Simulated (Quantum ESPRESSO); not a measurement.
# Al2O3(0001), one Al layer on each face, stepped through the number of units, part 4 of 13

Aim: how the results for Al2O3(0001), one Al layer on each face change with the number of units.

Quantum ESPRESSO 7.5; plane-wave DFT, PBE, GBRV ultrasoft pseudopotentials.

So far. Step 2 (Variable-cell relaxation of the reference):  The last row is no step: it is a fresh SCF in the final cell with a new plane-wave basis, -2 meV from the row before. Step 4 (Relaxing the ions, 2 units): The relaxation lowers the energy by 457 meV an atom.

## Step 5: SCF with pw.x, 2 units

A run with the dipole correction and no field is the reference.

Contents of m0.f0.in:

```
&control
  prefix = 'm0.f0'
  outdir = './out'
  pseudo_dir = './pseudo'
  calculation = 'scf'
  tprnfor = .true.
  tefield = .true.
  dipfield = .true.
/
&system
  ibrav = 0
  nat = 10
  ntyp = 2
  ecutwfc = 40
  ecutrho = 200
  occupations = 'fixed'
  edir = 3
  emaxpos = 0.97
  eopreg = 0.04
  eamp = 0.0
  nbnd = 28
/
&electrons
  conv_thr = 1e-09
  mixing_beta = 0.4
  electron_maxstep = 120
  mixing_mode = 'plain'
/
ATOMIC_SPECIES
  Al  26.9815  al_pbe_v1.uspp.F.UPF
  O   15.9990  o_pbe_v1.2.uspp.F.UPF
CELL_PARAMETERS angstrom
  4.81477010500000 0.00000000000000 0.00000000000000
  -2.40738505250000 4.16971322504447 0.00000000000000
  0.00000000000000 0.00000000000000 19.91212100075239
ATOMIC_POSITIONS crystal
  Al  0.333333333300 0.666666666700 0.430008481000
  O   0.333334447600 0.316247847700 0.445458084500
  O   0.683752152300 0.017086599700 0.445458084500
  O   0.982913400300 0.666665552400 0.445458084500
  Al  0.000000000000 0.000000000000 0.499998372200
  Al  0.666666666700 0.333333333300 0.500001627800
  O   0.333332219100 0.017085485600 0.554541915500
  O   -0.017085485600 0.316246733600 0.554541915500
  O   0.683753266400 0.666667780900 0.554541915500
  Al  0.333333333300 0.666666666700 0.569991519000
K_POINTS automatic
  6 6 1 0 0 0
```

The run is started by

```
> OMP_NUM_THREADS=1 mpirun -n 8 pw.x -nk 2 -in m0.f0.in > m0.f0.out
```

Output:

```text
[banner, memory and clock lines left out]
Program PWSCF v.7.5 starts
[citation notice left out]

[...]
bravais-lattice index     =            0
     lattice parameter (alat)  =       9.0986  a.u.
     unit-cell volume          =    2697.7138 (a.u.)^3
     number of atoms/cell      =           10
     number of atomic types    =            2
     number of electrons       =        48.00
     number of Kohn-Sham states=           28
     kinetic-energy cutoff     =      40.0000  Ry
     charge density cutoff     =     200.0000  Ry
     scf convergence threshold =      1.0E-09
     mixing beta               =       0.4000
     number of iterations used =            8  plain     mixing
     Exchange-correlation= SLA  PW   PBE  PBE
                           (   1   4   3   4   0   0   0)

[...]
PseudoPot. # 1 for Al read from file:
     ./pseudo/al_pbe_v1.uspp.F.UPF
     Pseudo is Ultrasoft + core correction, Zval =  3.0
     Generated by new atomic code, or converted to UPF format
     Using radial grid of  893 points,  3 beta functions with:
                l(1) =   0
                l(2) =   1
                l(3) =   2
     Q(r) pseudized with  8 coefficients,  rinner =    0.900   0.900   0.900
                                                       0.900   0.900

     PseudoPot. # 2 for O  read from file:
     ./pseudo/o_pbe_v1.2.uspp.F.UPF
     Pseudo is Ultrasoft + core correction, Zval =  6.0
     Generated by new atomic code, or converted to UPF format
     Using radial grid of  737 points,  5 beta functions with:
                l(1) =   0
                l(2) =   0
                l(3) =   1
                l(4) =   1
                l(5) =   2
     Q(r) pseudized with  8 coefficients,  rinner =    0.900   0.900   0.900
                                                       0.900   0.900

     atomic species   valence    mass     pseudopotential
     Al                3.00    26.98150     Al( 1.00)
     O                 6.00    15.99900     O ( 1.00)

     No symmetry found

[...]
number of k points=    20
[...]
Dense  grid:   129007 G-vectors     FFT dimensions: (  45,  45, 180)

     Smooth grid:    92143 G-vectors     FFT dimensions: (  40,  40, 160)

     Initial potential from superposition of free atoms

     starting charge      47.9901, renormalised to      48.0000

     negative rho (up, down):  4.065E-04 0.000E+00

     Adding external electric field

     Computed dipole along edir(3) :
        Dipole                0.0000 Ry au,          0.0000 Debye
        Dipole field          0.0000 Ry au,

        Potential amp.       -0.0000 Ry
        Total length         36.1233 bohr

     Starting wfcs are   40 randomized atomic wfcs

     per-process dynamical memory:    42.4 Mb

     Self-consistent Calculation

     iteration #  1     ecut=    40.00 Ry     beta= 0.40
     Davidson diagonalization with overlap
     ethr =  1.00E-02,  avg # of iterations =  2.2

     negative rho (up, down):  4.803E-04 0.000E+00

     Adding external electric field

     Computed dipole along edir(3) :
        Dipole               -0.0001 Ry au,         -0.0003 Debye
        Dipole field         -0.0000 Ry au,

        Potential amp.        0.0000 Ry
        Total length         36.1233 bohr

     total energy              =    -220.99404589 Ry
     estimated scf accuracy    <       2.98921628 Ry

     iteration #  2     ecut=    40.00 Ry     beta= 0.40
[...]
negative rho (up, down):  5.917E-04 0.000E+00

[...]
Dipole                0.0001 Ry au,          0.0002 Debye
[...]
total energy              =    -221.63641708 Ry
     estimated scf accuracy    <       0.11854414 Ry

     iteration #  3     ecut=    40.00 Ry     beta= 0.40
[...]
negative rho (up, down):  9.215E-04 0.000E+00

[...]
Dipole               -0.0000 Ry au,         -0.0000 Debye
[...]
total energy              =    -221.63151906 Ry
     estimated scf accuracy    <       0.03904585 Ry

     iteration #  4     ecut=    40.00 Ry     beta= 0.40
[...]
negative rho (up, down):  9.656E-04 0.000E+00

[...]
Dipole                0.0000 Ry au,          0.0000 Debye
[...]
total energy              =    -221.63395313 Ry
     estimated scf accuracy    <       0.00770888 Ry

     iteration #  5     ecut=    40.00 Ry     beta= 0.40
[...]
negative rho (up, down):  9.248E-04 0.000E+00

[...]
Dipole                0.0000 Ry au,          0.0001 Debye
[...]
total energy              =    -221.63579082 Ry
     estimated scf accuracy    <       0.00134886 Ry

     iteration #  6     ecut=    40.00 Ry     beta= 0.40
[...]
negative rho (up, down):  9.361E-04 0.000E+00

[...]
Dipole                0.0000 Ry au,          0.0000 Debye
[...]
total energy              =    -221.63608731 Ry
     estimated scf accuracy    <       0.00014080 Ry

[...]
iteration #  9     ecut=    40.00 Ry     beta= 0.40
[...]
negative rho (up, down):  9.486E-04 0.000E+00

[...]
Dipole                0.0000 Ry au,          0.0000 Debye
[...]
total energy              =    -221.63610942 Ry
     estimated scf accuracy    <       0.00000006 Ry

     iteration # 10     ecut=    40.00 Ry     beta= 0.40
[...]
negative rho (up, down):  9.504E-04 0.000E+00

[...]
Dipole                0.0000 Ry au,          0.0000 Debye
[...]
total energy              =    -221.63610942 Ry
     estimated scf accuracy    <       0.00000006 Ry

     iteration # 11     ecut=    40.00 Ry     beta= 0.40
[...]
negative rho (up, down):  9.516E-04 0.000E+00

[...]
Dipole                0.0000 Ry au,          0.0000 Debye
[...]
total energy              =    -221.63610943 Ry
     estimated scf accuracy    <          2.3E-09 Ry

     iteration # 12     ecut=    40.00 Ry     beta= 0.40
[...]
negative rho (up, down):  9.534E-04 0.000E+00

[...]
Dipole                0.0000 Ry au,          0.0000 Debye
[...]
End of self-consistent calculation

          k = 0.0000 0.0000 0.0000 ( 11409 PWs)   bands (ev):

   -21.1720 -19.7469 -19.0943 -19.0943 -18.9649 -18.9649  -8.2951  -7.4492
    -7.4492  -7.2431  -6.5340  -6.5057  -6.5057  -6.2836  -5.6149  -4.3932
    -4.3932  -3.8472  -3.8264  -3.8264  -3.0761  -3.0761  -2.8128  -2.8128
     0.5435   1.4221   2.4029   3.0796

          k = 0.0000 0.1925 0.0000 ( 11506 PWs)   bands (ev):

   -21.0554 -19.6725 -19.2880 -19.2113 -18.9499 -18.9287  -8.3026  -7.8689
    -7.6594  -6.8106  -6.7579  -6.5340  -5.8887  -5.8031  -5.0844  -4.6596
    -4.5293  -4.3136  -3.8238  -3.4693  -3.3903  -3.2212  -3.0202  -2.8160
     0.8402   1.5092   2.6457   3.2597

[...]
highest occupied, lowest unoccupied level (ev):    -2.8128    0.5435

!    total energy              =    -221.63610943 Ry
     estimated scf accuracy    <          3.9E-10 Ry

     The total energy is the sum of the following terms:
     one-electron contribution =   -1675.88072273 Ry
     hartree contribution      =     855.30679123 Ry
     xc contribution           =     -62.15393010 Ry
     ewald contribution        =     661.09175217 Ry
     electric field correction =       0.00000000 Ry

     convergence has been achieved in  12 iterations

     negative rho (up, down):  9.534E-04 0.000E+00

     Forces acting on atoms (cartesian axes, Ry/au):

     atom    1 type  1   force =     0.00000000   -0.00000002    0.00000777
     atom    2 type  2   force =    -0.00000903    0.00001697   -0.00000183
     atom    3 type  2   force =    -0.00001018   -0.00001635   -0.00000184
     atom    4 type  2   force =     0.00001924   -0.00000068   -0.00000185
     atom    5 type  1   force =    -0.00000001   -0.00000001    0.00001064
     atom    6 type  1   force =     0.00000001    0.00000001   -0.00001067
     atom    7 type  2   force =     0.00000907   -0.00001703    0.00000189
     atom    8 type  2   force =     0.00001022    0.00001641    0.00000189
     atom    9 type  2   force =    -0.00001931    0.00000067    0.00000190
     atom   10 type  1   force =    -0.00000001    0.00000002   -0.00000791

     Total force =     0.000051     Total SCF correction =     0.000070
     SCF correction compared to forces is large: reduce conv_thr to get better values

[...]
```

Elapsed: 46 s, on 8 MPI ranks of Arm Neoverse N1, shared host; peak memory 0.81 GiB; 6.1 min of CPU time.

Read from the output:

| Item | Value |
| --- | --- |
| dipole along the normal | 0 e·Å |
| conduction bottom, on the run's zero | 0.5435 eV |
| gap by band count | 3.356 eV |

## Step 6: Potential by pp.x, 2 units

plot_num = 11 writes the bare and Hartree potential, from which vacuum levels or, in a crystal, the mean potential are read.

Contents of m0.f0.pot.in:

```
&inputpp
  prefix = 'm0.f0'
  outdir = './out'
  filplot = 'm0.f0.pot.dat'
  plot_num = 11
/
```

The run is started by

```
> OMP_NUM_THREADS=1 mpirun -n 8 pp.x -in m0.f0.pot.in > m0.f0.pot.out
```

Output:

```text
[banner, memory and clock lines left out]
Program POST-PROC v.7.5 starts

          URL

     ./out/m0.f0.save/

     IMPORTANT: XC functional enforced from input :
     Exchange-correlation= PBE
                           (   1   4   3   4   0   0   0)
     Any further DFT definition will be discarded
     Please, verify this is what you really want

     negative rho (up, down):  9.534E-04 0.000E+00

     Adding external electric field

     Computed dipole along edir(3) :
        Dipole                0.0000 Ry au,          0.0000 Debye
        Dipole field          0.0000 Ry au,

        Potential amp.       -0.0000 Ry
        Total length         36.1233 bohr

     Calling punch_plot, plot_num =  11

     Adding external electric field

     Computed dipole along edir(3) :
        Dipole                0.0000 Ry au,          0.0000 Debye
        Dipole field          0.0000 Ry au,

        Potential amp.       -0.0000 Ry
        Total length         36.1233 bohr

     Writing data to file  m0.f0.pot.dat
     Message from routine chdens:
     namelist plot not found or invalid, exiting
```

Wall time 1.2 s (8 MPI ranks); peak memory 0.09 GiB.

Read from the output:

| Quantity | Value |
| --- | --- |
| slope of the potential above | 5.15e-6 eV/Å |
| upper vacuum line continued to the top atoms, over the valence top | 5.572 eV |
| slope of the potential below | -4.99e-6 eV/Å |
| lower vacuum line continued to the bottom atoms, over the valence top | 5.572 eV |
| vacuum level at the upper face over the valence top of the mesh | 5.572 eV |
| vacuum level at the lower face over the valence top of the mesh | 5.572 eV |

Electrostatic potential energy of an electron, with the sawtooth; zero at the highest filled level of the SCF mesh. The potential energy, planar mean by z:

```csv
z (Å),"potential energy, planar mean (eV)"
0,5.57
2,5.57
4,5.57
6,5.56
8,2.74
10,-7.01
12,3.37
14,5.57
16,5.57
18,5.57
```

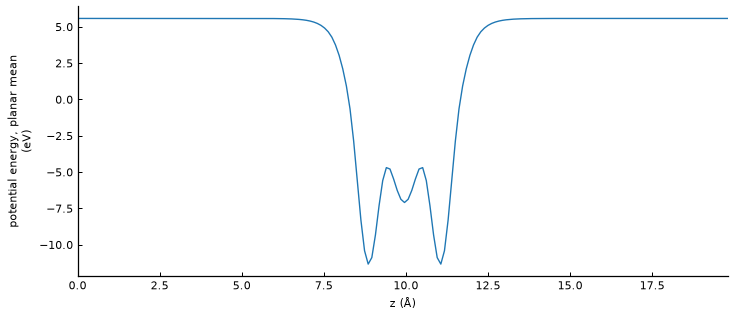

Potential energy, planar mean against z.

## Step 7: Self-consistent run, 2 units: field 0.1 V/Å

The same atoms in a field; the change of the dipole measures the screening.

m0.f1.in is the input of step 5 with these lines changed:

```diff
@@ -1,3 +1,3 @@
 &control
-  prefix = 'm0.f0'
+  prefix = 'm0.f1'
   outdir = './out'
@@ -19,3 +19,3 @@
   eopreg = 0.04
-  eamp = 0.0
+  eamp = 0.00194469
   nbnd = 28
@@ -27,2 +27,3 @@
   mixing_mode = 'plain'
+  startingpot = 'file'
 /
```

The run is started by

```
> cp -r out/m0.f0.save out/m0.f1.save
> OMP_NUM_THREADS=1 mpirun -n 8 pw.x -nk 2 -in m0.f1.in > m0.f1.out
```

Output:

```text
[banner, memory and clock lines left out]
Program PWSCF v.7.5 starts
[citation notice left out]

[...]
bravais-lattice index     =            0
     lattice parameter (alat)  =       9.0986  a.u.
     unit-cell volume          =    2697.7138 (a.u.)^3
     number of atoms/cell      =           10
     number of atomic types    =            2
     number of electrons       =        48.00
     number of Kohn-Sham states=           28
     kinetic-energy cutoff     =      40.0000  Ry
     charge density cutoff     =     200.0000  Ry
     scf convergence threshold =      1.0E-09
     mixing beta               =       0.4000
     number of iterations used =            8  plain     mixing
     Exchange-correlation= SLA  PW   PBE  PBE
                           (   1   4   3   4   0   0   0)

[...]
PseudoPot. # 1 for Al read from file:
     ./pseudo/al_pbe_v1.uspp.F.UPF
     Pseudo is Ultrasoft + core correction, Zval =  3.0
     Generated by new atomic code, or converted to UPF format
     Using radial grid of  893 points,  3 beta functions with:
                l(1) =   0
                l(2) =   1
                l(3) =   2
     Q(r) pseudized with  8 coefficients,  rinner =    0.900   0.900   0.900
                                                       0.900   0.900

     PseudoPot. # 2 for O  read from file:
     ./pseudo/o_pbe_v1.2.uspp.F.UPF
     Pseudo is Ultrasoft + core correction, Zval =  6.0
     Generated by new atomic code, or converted to UPF format
     Using radial grid of  737 points,  5 beta functions with:
                l(1) =   0
                l(2) =   0
                l(3) =   1
                l(4) =   1
                l(5) =   2
     Q(r) pseudized with  8 coefficients,  rinner =    0.900   0.900   0.900
                                                       0.900   0.900

     atomic species   valence    mass     pseudopotential
     Al                3.00    26.98150     Al( 1.00)
     O                 6.00    15.99900     O ( 1.00)

     No symmetry found

[...]
number of k points=    20
[...]
Dense  grid:   129007 G-vectors     FFT dimensions: (  45,  45, 180)

     Smooth grid:    92143 G-vectors     FFT dimensions: (  40,  40, 160)

     The initial density is read from file :
     ./out/m0.f1.save/charge-density

     negative rho (up, down):  9.534E-04 0.000E+00

     Adding external electric field

     Computed dipole along edir(3) :
        Dipole                0.0000 Ry au,          0.0000 Debye
        Dipole field          0.0000 Ry au,

        E field amplitude [Ha a.u.]:  1.9447E-03
        Potential amp.        0.1405 Ry
        Total length         36.1233 bohr

     Starting wfcs are   40 randomized atomic wfcs

     per-process dynamical memory:    43.2 Mb

     Self-consistent Calculation

     iteration #  1     ecut=    40.00 Ry     beta= 0.40
     Davidson diagonalization with overlap
     c_bands:  1 eigenvalues not converged
     c_bands:  1 eigenvalues not converged
     c_bands:  1 eigenvalues not converged
     ethr =  1.00E-05,  avg # of iterations = 18.3

     negative rho (up, down):  9.520E-04 0.000E+00

     Adding external electric field

     Computed dipole along edir(3) :
        Dipole                0.1069 Ry au,          0.2717 Debye
        Dipole field          0.0005 Ry au,

        E field amplitude [Ha a.u.]:  1.9447E-03
        Potential amp.        0.1045 Ry
        Total length         36.1233 bohr

     total energy              =    -221.63578801 Ry
     estimated scf accuracy    <       0.00136920 Ry

     iteration #  2     ecut=    40.00 Ry     beta= 0.40
[...]
negative rho (up, down):  9.523E-04 0.000E+00

[...]
Dipole                0.0815 Ry au,          0.2073 Debye
[...]
E field amplitude [Ha a.u.]:  1.9447E-03
[...]
total energy              =    -221.63623375 Ry
     estimated scf accuracy    <       0.00022598 Ry

     iteration #  3     ecut=    40.00 Ry     beta= 0.40
[...]
negative rho (up, down):  9.526E-04 0.000E+00

[...]
Dipole                0.0797 Ry au,          0.2027 Debye
[...]
E field amplitude [Ha a.u.]:  1.9447E-03
[...]
total energy              =    -221.63626797 Ry
     estimated scf accuracy    <       0.00000363 Ry

     iteration #  4     ecut=    40.00 Ry     beta= 0.40
[...]
negative rho (up, down):  9.527E-04 0.000E+00

[...]
Dipole                0.0830 Ry au,          0.2109 Debye
[...]
E field amplitude [Ha a.u.]:  1.9447E-03
[...]
total energy              =    -221.63626916 Ry
     estimated scf accuracy    <       0.00000162 Ry

     iteration #  5     ecut=    40.00 Ry     beta= 0.40
[...]
negative rho (up, down):  9.529E-04 0.000E+00

[...]
Dipole                0.0823 Ry au,          0.2092 Debye
[...]
E field amplitude [Ha a.u.]:  1.9447E-03
[...]
total energy              =    -221.63626959 Ry
     estimated scf accuracy    <       0.00000109 Ry

     iteration #  6     ecut=    40.00 Ry     beta= 0.40
[...]
negative rho (up, down):  9.529E-04 0.000E+00

[...]
Dipole                0.0822 Ry au,          0.2089 Debye
[...]
E field amplitude [Ha a.u.]:  1.9447E-03
[...]
total energy              =    -221.63626976 Ry
     estimated scf accuracy    <       0.00000001 Ry

     iteration #  7     ecut=    40.00 Ry     beta= 0.40
[...]
negative rho (up, down):  9.529E-04 0.000E+00

[...]
Dipole                0.0825 Ry au,          0.2097 Debye
[...]
E field amplitude [Ha a.u.]:  1.9447E-03
[...]
total energy              =    -221.63626976 Ry
     estimated scf accuracy    <       0.00000006 Ry

     iteration #  8     ecut=    40.00 Ry     beta= 0.40
[...]
negative rho (up, down):  9.529E-04 0.000E+00

[...]
Dipole                0.0825 Ry au,          0.2096 Debye
[...]
E field amplitude [Ha a.u.]:  1.9447E-03
[...]
total energy              =    -221.63626977 Ry
     estimated scf accuracy    <          1.6E-09 Ry

     iteration #  9     ecut=    40.00 Ry     beta= 0.40
[...]
negative rho (up, down):  9.529E-04 0.000E+00

[...]
Dipole                0.0824 Ry au,          0.2094 Debye
[...]
E field amplitude [Ha a.u.]:  1.9447E-03
[...]
End of self-consistent calculation

          k = 0.0000 0.0000 0.0000 ( 11409 PWs)   bands (ev):

   -21.1571 -19.7312 -19.0831 -19.0831 -18.9455 -18.9455  -8.2801  -7.4343
    -7.4343  -7.2282  -6.5190  -6.4902  -6.4902  -6.2679  -5.5993  -4.3783
    -4.3783  -3.8318  -3.8106  -3.8106  -3.0625  -3.0625  -2.7956  -2.7956
     0.5430   1.4381   2.1800   3.2306

          k = 0.0000 0.1925 0.0000 ( 11506 PWs)   bands (ev):

   -21.0405 -19.6568 -19.2743 -19.1981 -18.9325 -18.9119  -8.2878  -7.8539
    -7.6440  -6.7955  -6.7423  -6.5191  -5.8745  -5.7866  -5.0688  -4.6451
    -4.5140  -4.2981  -3.8081  -3.4538  -3.3757  -3.2068  -3.0040  -2.7994
     0.8352   1.5348   2.4097   3.4135

[...]
highest occupied, lowest unoccupied level (ev):    -2.7956    0.5430

!    total energy              =    -221.63626977 Ry
     estimated scf accuracy    <          4.4E-10 Ry

     The total energy is the sum of the following terms:
     one-electron contribution =   -1675.87861895 Ry
     hartree contribution      =     855.30471411 Ry
     xc contribution           =     -62.15382829 Ry
     ewald contribution        =     661.09175217 Ry
     electric field correction =      -0.00028880 Ry

     convergence has been achieved in   9 iterations

     negative rho (up, down):  9.529E-04 0.000E+00

     Forces acting on atoms (cartesian axes, Ry/au):

     atom    1 type  1   force =     0.00000001   -0.00000000    0.00275647
     atom    2 type  2   force =    -0.00008824    0.00015416   -0.00179611
     atom    3 type  2   force =    -0.00008938   -0.00015350   -0.00179610
     atom    4 type  2   force =     0.00017763   -0.00000066   -0.00179611
     atom    5 type  1   force =     0.00000000    0.00000000    0.00262826
     atom    6 type  1   force =    -0.00000000   -0.00000000    0.00260696
     atom    7 type  2   force =    -0.00007510    0.00012875   -0.00179847
     atom    8 type  2   force =    -0.00007395   -0.00012941   -0.00179847
     atom    9 type  2   force =     0.00014904    0.00000066   -0.00179847
     atom   10 type  1   force =    -0.00000001   -0.00000000    0.00279203

     Total force =     0.006974     Total SCF correction =     0.000064

[...]
```

Run time: 40 s. Hardware: 8 MPI ranks; peak memory 0.81 GiB; 5.4 min of CPU time.

This step gave:

- free energy: -3015.5151 eV
- dipole along the normal: 0.04360 e·Å
- valence top, on the run's zero: -2.796 eV
- conduction bottom, on the run's zero: 0.5430 eV
- gap by band count: 3.339 eV

(Continued in part 5 of 13.)

[Logs are printed without paths, hosts, clocks, repeated set-up lines and the standing remarks that a program may print on its own settings, such as how far it seeks lower states.]

[Hosts, paths, dates, database ids (printed as entryN), source tags and the programs' standing remarks are cut or masked in the printed files.]

[Maps of the electrostatic potential energy from the unnamed code leave out the sawtooth potential of an applied field or a dipole correction, so their vacuum need not be flat; planar profiles and work functions include it.]
